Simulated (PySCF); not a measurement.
**MgF2 (SMILES [F][Mg][F]) at 6 levels**

Wanted: a comparison of 6 runs (B3LYP/STO-3G, M06-2X/STO-3G, SVWN5/STO-3G, wB97X-V/STO-3G, CCSDT(Q)/STO-3G, UCCSD(T)/STO-3G) of MgF2. The job is set up through a Python script.

The results are computed with PySCF 2.14.0.

9 further runs of the same task are left out: 2 that didn't finish, 7 set aside as unsound or not needed.

### 1 The structure to begin with

The species is MgF2 (3 atoms), meant as a singlet with charge 0. SMILES: `[F][Mg][F]`. The Mg2–F3 distance was set to 2.619 Å, away from the relaxed value.

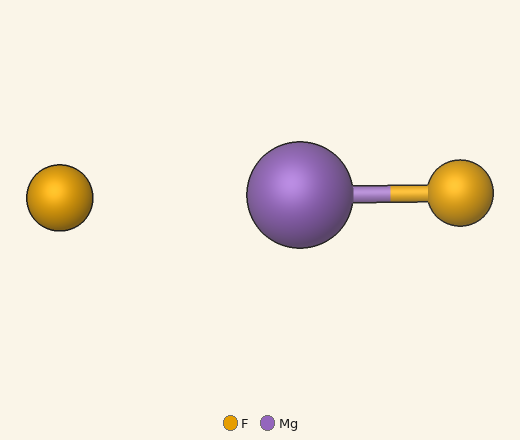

The structure, seen from a chosen angle (fluorine amber, magnesium purple).

### 2 A single-point energy at B3LYP/STO-3G (run 1)

input.py reads:

```python
from pyscf import gto, dft

mol = gto.Mole()
mol.atom = '''
F     -4.006951     2.103303    -1.982262
Mg    -1.340169     0.673914    -0.666257
F      2.659790    -1.470207     1.307502
'''
mol.verbose = 3
mol.max_memory = 1860
mol.unit = 'bohr'
mol.spin = 0
mol.basis = 'sto-3g'
mol.build()

mf = dft.RKS(mol)
mf.xc = 'b3lyp'
mf.grids.level = 5
mf.conv_tol = 1e-10
mf.kernel()
if not mf.converged:
    mf = mf.newton().run(mf.mo_coeff, mf.mo_occ)

e_tot = mf.e_tot
print('Final energy', e_tot)
```

On the command line:

```
OMP_NUM_THREADS=1 python input.py
```

Log:

```text
converged SCF energy = -394.210414047015
Final energy -394.2104140470149
```

It took 3.6 s on 1 thread of Arm Neoverse V2, shared host; peak memory 0.19 GiB.

### 3 The energy at M06-2X/STO-3G (run 2)

run.py reads:

```python
from pyscf import gto, dft

mol = gto.M(
    atom='F -2.120387 1.113020 -1.048968; Mg -0.709187 0.356620 -0.352568; F 1.407500 -0.778000 0.691900',
    max_memory=1860,
    verbose=3,
    basis='sto-3g',
)

myscf = dft.RKS(mol, xc='m06-2x')
myscf.conv_tol = 1e-10
myscf.grids.level = 5
myscf.kernel()
if not myscf.converged:
    myscf = myscf.newton().run(myscf.mo_coeff, myscf.mo_occ)

e_final = myscf.e_tot
print('Final energy', e_final)
```

On the command line:

```
OMP_NUM_THREADS=1 python run.py
```

Log:

```text
converged SCF energy = -394.218972186453
Final energy -394.2189721864534
```

Wall time 3.6 s (1 thread of Arm Neoverse V2, shared host); peak memory 0.19 GiB.

Runs 3 to 4 aren't shown in full; the table further down has their settings and results.

### 4 A single-point energy at CCSDT(Q)/STO-3G (run 5)

run.py reads:

```python
from pyscf import gto, cc

mol = gto.M(
    atom=[
    ('F', (-2.120387, 1.113020, -1.048968)),
    ('Mg', (-0.709187, 0.356620, -0.352568)),
    ('F', (1.407500, -0.778000, 0.691900)),
],
    basis='sto-3g',
    charge=0,
    verbose=3,
    max_memory=1860,
)

mf = mol.RHF()
mf.conv_tol = 1e-10
mf.kernel()
if not mf.converged:
    mf = mf.newton().run(mf.mo_coeff, mf.mo_occ)

mycc = cc.CCSDT(mf, frozen=3)
mycc.kernel()
e_bracket, e_q = mycc.ccsdt_q()
e_tot = mycc.e_tot + e_q
print('E = %.10f Eh' % e_tot)
```

On the command line:

```
OMP_NUM_THREADS=1 python run.py
```

Log:

```text
converged SCF energy = -393.020711958969
_make_eris_incore_RCCSDT

WARN: A large `blksize` is being used, which may cause large memory consumption
      for storing contraction intermediates. If memory is sufficient, consider using
      `pyscf.cc.rccsdt_highm.RCCSDT` instead.

RCCSDT converged
E(RCCSDT) = -393.1605772508049   E_corr = -0.1398652918363376
E_corr(same-spin) = -0.0127455301630302
E_corr(oppo-spin) = -0.127119761673307
_make_eris_incore_RCCSDT
E = -393.1613296610 Eh
```

It took 5.1 s on 1 thread of Arm Neoverse V2, shared host; peak memory 0.12 GiB.

### 5 A single-point energy at UCCSD(T)/STO-3G (run 6)

input.py reads:

```python
from pyscf import gto, scf, cc

mol = gto.M(
    atom='''
F     -4.006951     2.103303    -1.982262
Mg    -1.340169     0.673914    -0.666257
F      2.659790    -1.470207     1.307502
''',
    max_memory=1860,
    charge=0,
    basis='sto-3g',
    verbose=4,
    unit='bohr',
)

mf = scf.UHF(mol)
mf.conv_tol = 1e-10
mf.kernel()
if not mf.converged:
    mf = mf.newton().run(mf.mo_coeff, mf.mo_occ)
for _ in range(3):
    mo, _, stable, _ = mf.stability(return_status=True)
    if stable:
        break
    mf.kernel(mf.make_rdm1(mo, mf.mo_occ))

mycc = cc.CCSD(mf, frozen=3)
mycc.kernel()
e_t = mycc.ccsd_t()
e_final = mycc.e_tot + e_t
print('Final energy', e_final)
```

On the command line:

```
OMP_NUM_THREADS=1 python input.py
```

Log:

```text
PySCF version 2.14.0

[INPUT] num. atoms = 3
[INPUT] num. electrons = 30
[INPUT] charge = 0
[INPUT] spin (= nelec alpha-beta = 2S) = 0
[INPUT] symmetry False subgroup None
[INPUT] Mole.unit = bohr
[INPUT] Symbol           X                Y                Z      unit          X                Y                Z       unit  Magmom
[INPUT]  1 F     -2.120387154473   1.113020015260  -1.048967876473 AA   -4.006951000000   2.103303000000  -1.982262000000 Bohr   0.0
[INPUT]  2 Mg    -0.709186893581   0.356619930920  -0.352568021016 AA   -1.340169000000   0.673914000000  -0.666257000000 Bohr   0.0
[INPUT]  3 F      1.407500253833  -0.778000039735   0.691900261632 AA    2.659790000000  -1.470207000000   1.307502000000 Bohr   0.0

nuclear repulsion = 64.3746803844452
number of shells = 11
number of NR pGTOs = 57
number of NR cGTOs = 19
basis = sto-3g
ecp = {}

[... 73 lines left out ...]
converged SCF energy = -393.020711886874  <S^2> = 3.3217873e-13  2S+1 = 1
[... 64 lines left out ...]
converged SCF energy = -393.092809970149  <S^2> = 0.8637165  2S+1 = 2.1106553
[... 14 lines left out ...]
Init t2, MP2 energy = -0.0394894602336056
[... 26 lines left out ...]
UCCSD converged
[... 2 lines left out ...]
Final energy -393.1587355975993
```

Wall time 0.99 s (1 thread of Arm Neoverse V2, shared host); peak memory 0.12 GiB.

### 6 The series

```tsv
run	level	nlc grid	integration grid	energy (Eh)	dipole moment (D) of the reference	HOMO energy (eV)	LUMO energy (eV)	wall time
1	B3LYP/STO-3G	–	5	-394.210414	1.41	-0.30	3.01	3.6 s
2	M06-2X/STO-3G	–	5	-394.218972	1.52	-2.34	4.18	3.6 s
3	SVWN5/STO-3G	–	5	-391.949333	1.43	–	–	2.5 s
4	wB97X-V/STO-3G	1	5	-394.123525	1.56	-2.84	5.58	11 s
5	CCSDT(Q)/STO-3G	–	–	-393.161330	2.04	-3.64	6.61	5.1 s
6	UCCSD(T)/STO-3G	–	–	-393.158736	2.57	-2.96	9.40	0.99 s
```

### 7 Results

| quantity | value |
| --- | --- |
| run 6: total energy | -393.15874 Eh |
| run 6: dipole moment (Hartree–Fock density) | 2.57 D |
| run 6: HOMO energy (Hartree–Fock orbitals) | -2.96 eV |
| run 6: LUMO energy (Hartree–Fock orbitals) | 9.40 eV |
| run 6: HOMO–LUMO gap (Hartree–Fock orbitals) | 12.37 eV |
| run 6: correlation energy (3 core orbitals frozen) | -65.9 mEh |
| run 6: (T) correction | -6.20 mEh |
| run 6: ⟨S²⟩ of the reference determinant | 0.864 |
| run 6: T1 diagnostic | 0.048 |

Over runs 1, 2, 3, 4 the dipole moment (its size) runs from 1.41 D (B3LYP/STO-3G) to 1.56 D (wB97X-V/STO-3G). Over runs 1, 2, 4 the HOMO–LUMO gap runs from 3.31 eV (B3LYP/STO-3G) to 8.42 eV (wB97X-V/STO-3G). Totals of different functionals can't be ranked against each other. In runs 1, 2, 3, 4, 5, 6 the basis is minimal, so the values are rough. Spin contamination of the reference: run 6 ⟨S²⟩ = 0.86. Where it is this large, the reference is a mixture of spin states, and values that rest on it are in doubt. All runs together took 27 s, the longest 11 s.
